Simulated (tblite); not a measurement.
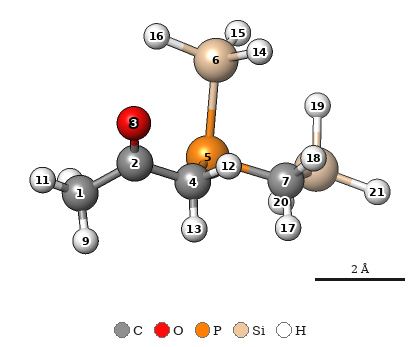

**Figure 1.** The starting structure (ball-and-stick view, seen at a tilt; atoms are numbered from 1 in the order of the input). Bond lengths as drawn: C–C 1.49 to 1.52 Å, C–H 1.08 to 1.11 Å, C–O 1.24 Å, C–P 1.85 to 1.86 Å, C–Si 1.86 Å, H–Si 1.48 to 1.49 Å and P–Si 2.23 Å.

**C4H13OPSi2: geometry relaxation**

- system: C4H13OPSi2
- method: GFN2-xTB geometry optimisation, gas phase (tblite 0.8.0)

It belongs to a series of runs on one base structure; here: cPr replaced by SiH3.

## What the program printed
```
step      E/eV     max force
  0    -686.11738    2.523
  1    -686.19709    2.958
  2    -686.25922    0.329
  3    -686.27002    0.217
  4    -686.28175    0.244
  5    -686.28711    0.238
  6    -686.29623    0.174
  7    -686.30071    0.162
  8    -686.30480    0.155
  9    -686.30935    0.228
 10    -686.31576    0.247
 11    -686.32222    0.228
 12    -686.32696    0.168
 13    -686.32973    0.161
 14    -686.33197    0.139
 15    -686.33424    0.117
 16    -686.33637    0.104
 17    -686.33822    0.120
 18    -686.33991    0.122
 19    -686.34153    0.106
 20    -686.34297    0.113
 21    -686.34419    0.100
 22    -686.34531    0.099
 23    -686.34630    0.109
 24    -686.34706    0.078
 25    -686.34764    0.055
 26    -686.34817    0.064
 27    -686.34879    0.083
 28    -686.34944    0.086
 29    -686.35002    0.056
 30    -686.35049    0.054
 31    -686.35095    0.058
 32    -686.35144    0.066
 33    -686.35197    0.065
 34    -686.35254    0.068
 35    -686.35316    0.070
 36    -686.35385    0.079
 37    -686.35456    0.058
 38    -686.35521    0.055
 39    -686.35585    0.061
 40    -686.35654    0.061
 41    -686.35719    0.058
 42    -686.35768    0.044
 43    -686.35805    0.044
 44    -686.35839    0.046
 45    -686.35874    0.053
 46    -686.35904    0.035
 47    -686.35928    0.036
 48    -686.35950    0.038
 49    -686.35975    0.048
 50    -686.36001    0.049
 51    -686.36024    0.039
 52    -686.36046    0.047
 53    -686.36073    0.047
 54    -686.36109    0.064
 55    -686.36151    0.061
 56    -686.36189    0.039
 57    -686.36226    0.051
 58    -686.36274    0.069
 59    -686.36350    0.075
 60    -686.36429    0.082
 61    -686.36535    0.073
 62    -686.36602    0.069
 63    -686.36674    0.071
 64    -686.36730    0.060
 65    -686.36794    0.064
 66    -686.36830    0.056
 67    -686.36860    0.043
 68    -686.36888    0.040
 69    -686.36943    0.070
 70    -686.36972    0.057
 71    -686.36994    0.045
 72    -686.37010    0.035
 73    -686.37021    0.025
 74    -686.37028    0.024
 75    -686.37035    0.027
 76    -686.37042    0.026
 77    -686.37060    0.035
 78    -686.37074    0.039
 79    -686.37089    0.031
 80    -686.37098    0.020
 81    -686.37107    0.024
 82    -686.37121    0.038
 83    -686.37142    0.044
 84    -686.37164    0.045
 85    -686.37181    0.030
 86    -686.37194    0.036
 87    -686.37207    0.040
 88    -686.37228    0.030
 89    -686.37239    0.023
 90    -686.37250    0.019
 91    -686.37257    0.021
 92    -686.37267    0.023
 93    -686.37278    0.023
 94    -686.37291    0.032
 95    -686.37306    0.032
 96    -686.37322    0.027
 97    -686.37335    0.023
 98    -686.37344    0.019
 99    -686.37353    0.023
100    -686.37363    0.023
101    -686.37373    0.024
102    -686.37380    0.016
103    -686.37386    0.018
104    -686.37392    0.023
105    -686.37403    0.029
106    -686.37420    0.056
107    -686.37440    0.034
108    -686.37457    0.034
109    -686.37472    0.036
110    -686.37489    0.033
111    -686.37514    0.044
112    -686.37542    0.032
113    -686.37564    0.026
114    -686.37577    0.029
115    -686.37586    0.030
116    -686.37598    0.044
117    -686.37631    0.057
118    -686.37670    0.070
119    -686.37714    0.061
120    -686.37756    0.049
121    -686.37796    0.041
122    -686.37828    0.082
123    -686.37858    0.097
124    -686.37899    0.062
125    -686.37943    0.078
126    -686.38007    0.058
127    -686.38048    0.126
128    -686.38122    0.069
129    -686.38233    0.081
130    -686.38294    0.097
131    -686.38336    0.103
132    -686.38403    0.048
133    -686.38461    0.050
134    -686.38491    0.055
135    -686.38532    0.051
136    -686.38589    0.080
137    -686.38640    0.089
138    -686.38724    0.121
139    -686.38786    0.081
140    -686.38825    0.125
141    -686.38868    0.042
142    -686.38894    0.031
143    -686.38922    0.046
144    -686.38949    0.079
145    -686.38988    0.073
146    -686.39027    0.057
147    -686.39065    0.038
148    -686.39097    0.033
149    -686.39128    0.043
150    -686.39157    0.042
151    -686.39186    0.047
152    -686.39214    0.039
153    -686.39238    0.030
154    -686.39253    0.028
155    -686.39263    0.018
156    -686.39270    0.017
157    -686.39278    0.018
158    -686.39289    0.029
159    -686.39300    0.029
160    -686.39309    0.021
161    -686.39317    0.021
162    -686.39323    0.017
163    -686.39330    0.018
164    -686.39336    0.016
165    -686.39342    0.018
166    -686.39349    0.024
167    -686.39358    0.026
168    -686.39371    0.025
169    -686.39385    0.028
170    -686.39397    0.025
171    -686.39404    0.021
172    -686.39410    0.017
173    -686.39415    0.016
174    -686.39419    0.013
175    -686.39421    0.012
176    -686.39423    0.011
177    -686.39425    0.009
```

## Trajectory as extended XYZ (Å, eV, eV/Å), 5 of the 178 frames kept, from step=0 to step=177
```
21
Properties=species:S:1:pos:R:3:forces:R:3 step=0 energy=-686.11738
C    -3.1789    1.1035    0.0400   -0.7730  -0.0530   0.0440
C    -2.4398   -0.0914    0.5383    0.2570  -1.0240   2.2920
O    -2.7570   -0.6731    1.5900    0.6300   1.0880  -2.1280
C    -1.2323   -0.5482   -0.2658   -0.8540  -1.0270   0.5050
P     0.3254    0.4592   -0.1835   -0.0600   0.6780  -0.2310
Si    0.8764    0.1101    1.9490    0.0580  -0.0950   0.4030
C     1.4674   -0.6904   -1.0863   -0.5900  -0.7080   0.3810
Si    3.1560    0.0558   -1.3436    1.1890   0.6160  -0.1070
H    -3.4761    0.9420   -0.9982    0.1750   0.1890   0.0510
H    -2.5675    1.9978    0.1279    0.1360  -0.0640  -0.1490
H    -4.0954    1.2482    0.6364    0.3840  -0.0520  -0.1590
H    -1.0163   -1.5915    0.0442    0.1070   0.3310   0.0610
H    -1.5561   -0.6159   -1.2946    0.0650   0.2240  -0.5870
H     0.8819   -1.3560    2.1662    0.0280   0.2800   0.1330
H     2.2379    0.6678    2.1646   -0.3860  -0.1580  -0.0610
H    -0.1064    0.8186    2.8137    0.3240  -0.2730  -0.3300
H     1.0298   -0.9008   -2.0614   -0.1610   0.0500  -0.0840
H     1.5436   -1.6593   -0.5621   -0.0800   0.2720  -0.0780
H     3.8379    0.2971   -0.0479   -0.1970  -0.0560  -0.2730
H     3.0744    1.3285   -2.1004   -0.0660  -0.2950   0.2010
H     3.9860   -0.8851   -2.1268   -0.1870   0.0770   0.1170
21
Properties=species:S:1:pos:R:3:forces:R:3 step=44 energy=-686.35839
C    -3.0783    1.0766    0.0522   -0.0030   0.0000   0.0040
C    -2.3118   -0.0983    0.5963   -0.0270  -0.0310   0.0190
O    -2.4630   -0.5202    1.7192    0.0120   0.0020  -0.0290
C    -1.2765   -0.6570   -0.3284    0.0140   0.0090   0.0020
P     0.2369    0.4645   -0.2280   -0.0170   0.0350   0.0240
Si    0.7560    0.0817    1.9261    0.0150  -0.0160   0.0150
C     1.4202   -0.6657   -1.0992    0.0390   0.0040  -0.0140
Si    3.1541    0.0988   -1.3151    0.0030  -0.0110  -0.0030
H    -3.4594    0.8671   -0.9443    0.0040   0.0050   0.0150
H    -2.3839    1.9156   -0.0172   -0.0170  -0.0050  -0.0300
H    -3.8965    1.3402    0.7174    0.0200   0.0060   0.0100
H    -0.9880   -1.6670   -0.0264   -0.0100  -0.0050   0.0040
H    -1.6139   -0.6583   -1.3673    0.0030   0.0120  -0.0010
H     0.7922   -1.3474    2.2462   -0.0090  -0.0050  -0.0060
H     2.0891    0.6496    2.1408   -0.0090   0.0040  -0.0190
H    -0.2182    0.7869    2.7495    0.0130   0.0090  -0.0170
H     0.9918   -0.8429   -2.0898    0.0150  -0.0170  -0.0010
H     1.4697   -1.6274   -0.5841    0.0030   0.0050  -0.0020
H     3.7826    0.3055   -0.0096   -0.0140   0.0070  -0.0120
H     3.0320    1.3634   -2.0413   -0.0040  -0.0150   0.0280
H     3.9561   -0.8487   -2.0975   -0.0310   0.0050   0.0150
21
Properties=species:S:1:pos:R:3:forces:R:3 step=88 energy=-686.37228
C    -3.0864    1.0568    0.0841   -0.0020   0.0030   0.0070
C    -2.2795   -0.1113    0.5827   -0.0060   0.0040   0.0290
O    -2.3809   -0.5553    1.7031    0.0080   0.0150  -0.0170
C    -1.2780   -0.6423   -0.3919   -0.0080   0.0020   0.0060
P     0.2443    0.4651   -0.2568   -0.0270   0.0040  -0.0020
Si    0.7167    0.0824    1.9074    0.0000  -0.0010  -0.0010
C     1.4487   -0.6710   -1.0917    0.0190   0.0000  -0.0050
Si    3.1762    0.1149   -1.2694    0.0000  -0.0080  -0.0020
H    -3.7911    0.7188   -0.6736    0.0050  -0.0090  -0.0060
H    -2.4157    1.7833   -0.3741   -0.0030  -0.0110   0.0030
H    -3.6342    1.5162    0.9028   -0.0040  -0.0050  -0.0030
H    -0.9956   -1.6677   -0.1410    0.0060   0.0010  -0.0090
H    -1.6398   -0.5873   -1.4211    0.0100   0.0050  -0.0040
H     0.6112   -1.3281    2.2796   -0.0020  -0.0110  -0.0100
H     2.1002    0.5275    2.0888    0.0100  -0.0040   0.0130
H    -0.1737    0.9196    2.7003   -0.0030   0.0140  -0.0040
H     1.0477   -0.8669   -2.0900    0.0000   0.0050   0.0030
H     1.4968   -1.6252   -0.5633   -0.0020   0.0030   0.0030
H     3.7958    0.2816    0.0455    0.0000   0.0000  -0.0100
H     3.0453    1.4074   -1.9411    0.0020  -0.0100   0.0040
H     3.9829   -0.8016   -2.0809   -0.0040   0.0040   0.0030
21
Properties=species:S:1:pos:R:3:forces:R:3 step=133 energy=-686.38461
C    -3.3034    0.9324    0.0668    0.0220  -0.0120   0.0050
C    -2.1936    0.0654    0.5907    0.0300  -0.0050   0.0120
O    -2.0134   -0.1104    1.7765   -0.0150   0.0180  -0.0130
C    -1.2516   -0.4935   -0.4222    0.0000   0.0050  -0.0080
P     0.3266    0.5336   -0.2375    0.0250  -0.0130   0.0100
Si    0.7079    0.0184    1.9280    0.0220  -0.0120  -0.0350
C     1.4972   -0.6405   -1.0739   -0.0310  -0.0060   0.0010
Si    3.2499    0.0806   -1.2643   -0.0080  -0.0100   0.0000
H    -3.8752    0.4123   -0.6965   -0.0180  -0.0350  -0.0220
H    -2.8597    1.8180   -0.3887    0.0190  -0.0290   0.0030
H    -3.9546    1.2332    0.8819   -0.0350   0.0300   0.0130
H    -1.0048   -1.5341   -0.1981    0.0020   0.0150   0.0320
H    -1.6288   -0.4131   -1.4425    0.0070   0.0450  -0.0200
H     0.3543   -1.3600    2.2604    0.0100   0.0000   0.0100
H     2.1698    0.1291    2.0657   -0.0190   0.0110   0.0020
H     0.0892    1.0494    2.7464   -0.0040  -0.0080   0.0160
H     1.0910   -0.8314   -2.0705   -0.0130   0.0040  -0.0100
H     1.5206   -1.5916   -0.5382   -0.0090  -0.0100  -0.0010
H     3.8868    0.2425    0.0411    0.0030   0.0100   0.0060
H     3.1740    1.3635   -1.9618   -0.0030  -0.0060   0.0040
H     4.0088   -0.8868   -2.0638    0.0150   0.0070  -0.0040
21
Properties=species:S:1:pos:R:3:forces:R:3 step=177 energy=-686.39425
C    -3.4063    0.8460    0.0560    0.0040  -0.0010  -0.0010
C    -2.1714    0.1752    0.5873    0.0020   0.0020  -0.0030
O    -1.9257    0.1072    1.7716   -0.0050  -0.0020   0.0070
C    -1.2205   -0.3605   -0.4304    0.0020   0.0000  -0.0020
P     0.3985    0.5862   -0.2028   -0.0050   0.0010  -0.0020
Si    0.7385   -0.0123    1.9463    0.0020   0.0080   0.0000
C     1.5074   -0.6222   -1.0728    0.0050  -0.0010  -0.0050
Si    3.2827    0.0422   -1.2554    0.0020  -0.0010   0.0030
H    -3.9715    0.1515   -0.5627    0.0010   0.0000   0.0040
H    -3.1036    1.6849   -0.5690    0.0000  -0.0010   0.0020
H    -4.0272    1.2036    0.8733    0.0000  -0.0020  -0.0020
H    -1.0137   -1.4162   -0.2360   -0.0040   0.0010   0.0010
H    -1.5851   -0.2355   -1.4518   -0.0010  -0.0010  -0.0010
H     0.3004   -1.3761    2.2408   -0.0010  -0.0020   0.0020
H     2.2069   -0.0115    2.0733   -0.0020  -0.0020   0.0010
H     0.2153    1.0295    2.8152    0.0030   0.0000   0.0000
H     1.0867   -0.7712   -2.0709    0.0000   0.0020  -0.0040
H     1.4943   -1.5860   -0.5596   -0.0050   0.0020  -0.0020
H     3.9130    0.2049    0.0532    0.0020   0.0010   0.0040
H     3.2426    1.3212   -1.9631   -0.0010   0.0010  -0.0010
H     4.0297   -0.9440   -2.0431    0.0020  -0.0020   0.0000
```

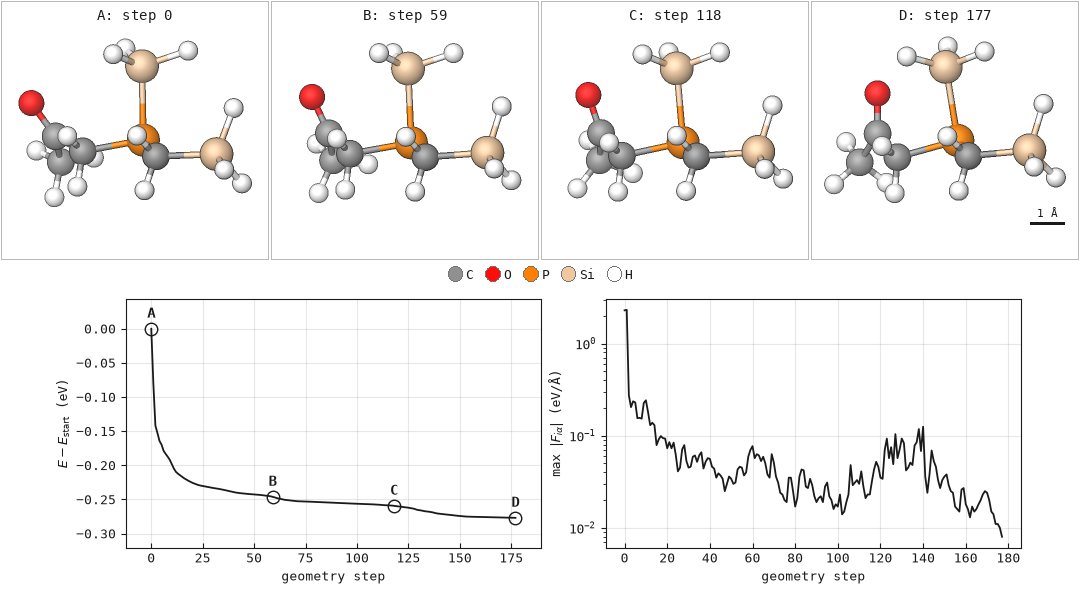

**Figure 2.** Frames of the relaxation (ball-and-stick view, seen at a tilt) above the curves, on which the letters mark them (steps are counted from 0).

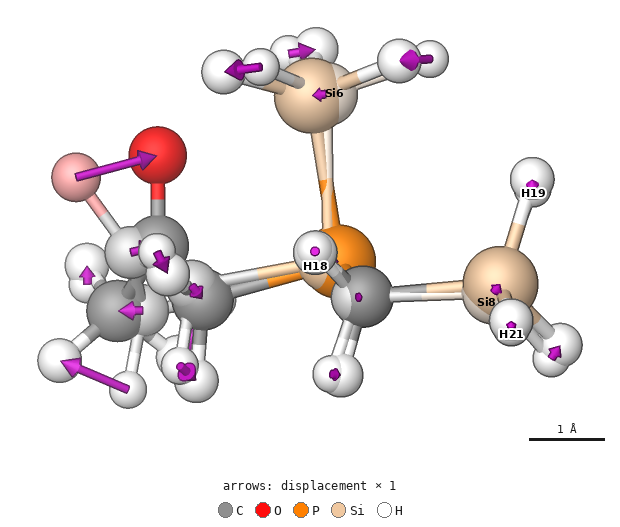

**Figure 3.** Start (faint) and end (solid) with the displacements as pink arrows, at true length (ball-and-stick view, seen at a tilt). The two geometries are laid on each other by the best rigid fit. Over 177 geometry steps the energy falls by 0.277 eV. Largest force component: 2.3 eV/Å at the start, 0.008 eV/Å at the end. The largest move after the best rigid fit is that of O3, 1.15 Å. By element the largest moves are O 1.15 Å, H 1.03 Å, C 0.38 Å, Si 0.19 Å, P 0.15 Å. Among the contacts that change: C7–Si8 1.864 → 1.904 Å, Si6–H16 1.488 → 1.454 Å, C4–P5 1.857 → 1.889 Å, C2–O3 1.243 → 1.211 Å. Among the angles that change: C2–C4–P5 118.7° → 106.5°, C2–C4–H13 106.5° → 112.6°, P5–Si6–H14 107.2° → 113.2°. (Atoms are counted from 1 in the order of the input.)

This output came from the following input.

## The input
```
{"job": {"kind": "relax", "xc": "GFN2-xTB", "basis": "xTB"}, "charge": 0, "multiplicity": 1}
C     -3.178900     1.103500     0.040000
C     -2.439800    -0.091400     0.538300
O     -2.757000    -0.673100     1.590000
C     -1.232300    -0.548200    -0.265800
P      0.325400     0.459200    -0.183500
Si     0.876400     0.110100     1.949000
C      1.467400    -0.690400    -1.086300
Si     3.156000     0.055800    -1.343600
H     -3.476100     0.942000    -0.998200
H     -2.567500     1.997800     0.127900
H     -4.095400     1.248200     0.636400
H     -1.016300    -1.591500     0.044200
H     -1.556100    -0.615900    -1.294600
H      0.881900    -1.356000     2.166200
H      2.237900     0.667800     2.164600
H     -0.106400     0.818600     2.813700
H      1.029800    -0.900800    -2.061400
H      1.543600    -1.659300    -0.562100
H      3.837900     0.297100    -0.047900
H      3.074400     1.328500    -2.100400
H      3.986000    -0.885100    -2.126800
```

The first line tells a small driver script what to run in tblite; the rest is the geometry in Å.

Run as:
```bash
OMP_NUM_THREADS=1 python <driver script> task.json out
```

## Results in brief

```tsv
quantity	value
outcome	converged
total energy	−686.3942 eV
hardware	1 CPU thread, shared host
wall time	1.8 s
peak memory	0.18 GiB
```

Hardware used: one thread of Arm Neoverse V1. The machine was shared with other jobs.
